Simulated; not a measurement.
# InF (SMILES [F][In]): what the fields show

```xyz
2

F     0.0000    0.0000    0.0159
In    0.0000    0.0000    2.0096
```

Geometry: PBE0-D4/def2-TZVP; core potentials replace the inner electrons of In.

Method: RKS PBE0-D4/def2-TZVPP.

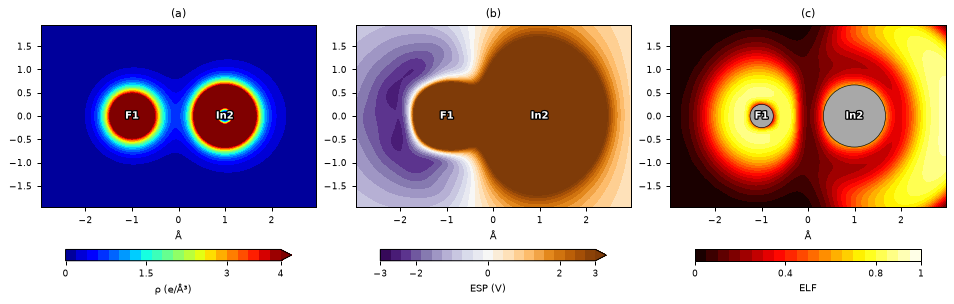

Figure 1. (a) electron density; (b) molecular electrostatic potential; (c) ELF on a plane that holds the molecular axis. Grey discs cover the atomic cores in the ELF map.

Question: Read the bonding off the picture.

Answer:
- The section cuts through F and In sites.
- In–F (1.99 Å): ρ is about 0.72 e/Å³ halfway; the ELF peaks at about 0.85 in the valence shell of F, 0.6 Å from its nucleus, and drops to about 0.15 between the two atoms.
- The ELF also peaks beside F1, away from the bonds: lone-pair regions.
- In this plane, outside the dense part of the molecule, the potential is most negative (−2.5 V) near F1.

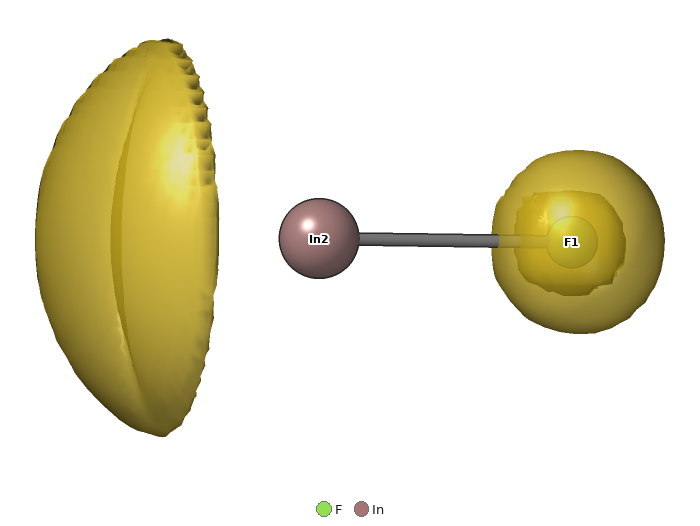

Figure 2. Isosurface of the electron localisation function at 0.8 (yellow), seen from one side. Core shells and regions of very low density are left out.

Question: Describe the localisation domains.

Answer: The surface consists of one lobe on In, pointing away from the bonds (lone pairs) and one region wrapped around F (its valence shell).

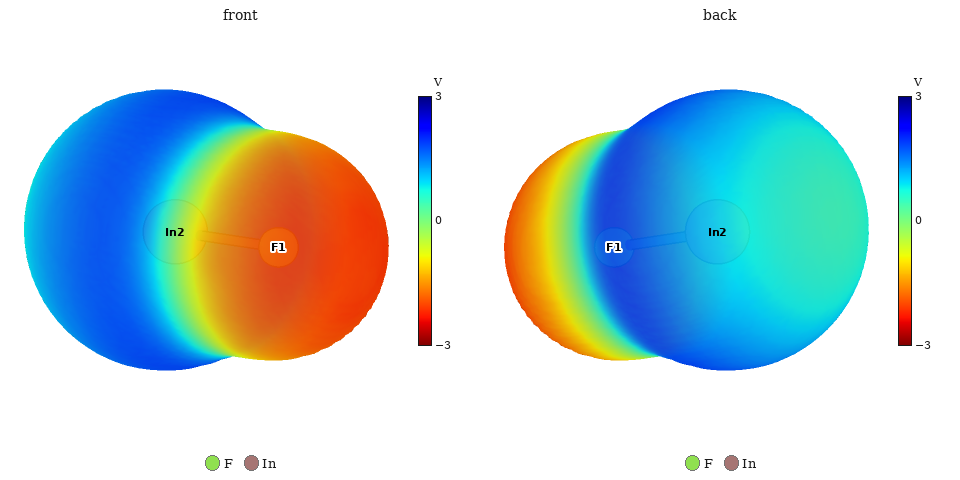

Figure 3. The electrostatic potential painted on the density surface at 0.002 e/bohr³, seen from the front and from behind; the colour scale runs from red (negative) to blue (positive).

Question: Where is the surface potential most negative and most positive?

Answer: The most negative region (about −2.2 V, or −51 kcal/mol for a unit charge) lies over F1, the most positive (about +1.8 V, or +42 kcal/mol for a unit charge) over In2.

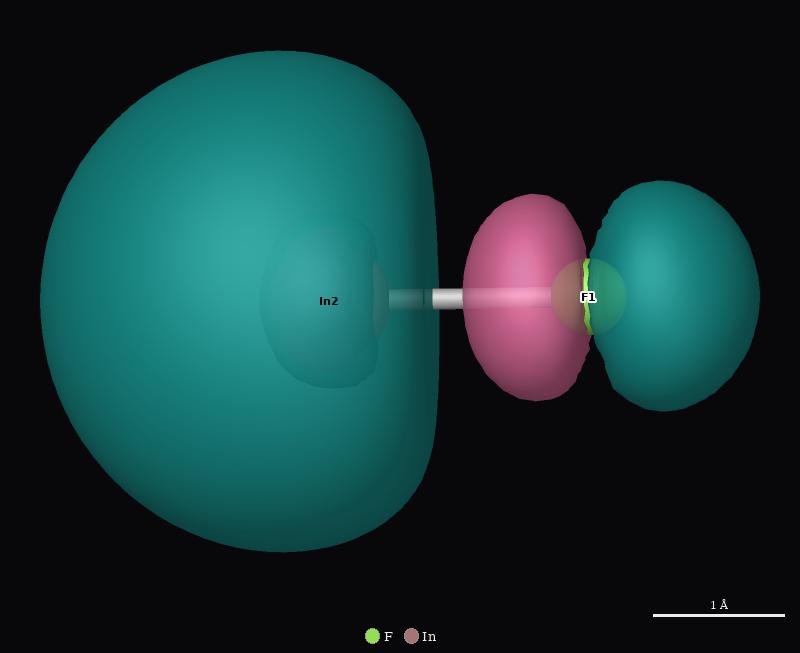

Figure 4. One frontier orbital at ±0.08 Å⁻³ᐟ² (teal and pink are the two phases), seen from one side.

Question: Which orbital is it: HOMO or LUMO?

Answer: The HOMO, at −7.52 eV. Its weight (Hirshfeld) is mainly on In2 (about 75 %) and F1 (about 25 %); it is of σ type.

The PBE0-D4/def2-TZVPP single point behind this (2 atoms in its input) took 0.6 s (wall time) on 2 threads of AMD EPYC 7R13. The command was `dft run in.yaml --threads 2 --pin off --events-out ev --progress --plain --max-ram 32768MiB --backend cpu`. The host was shared, so the time is rough. The program was a development build.
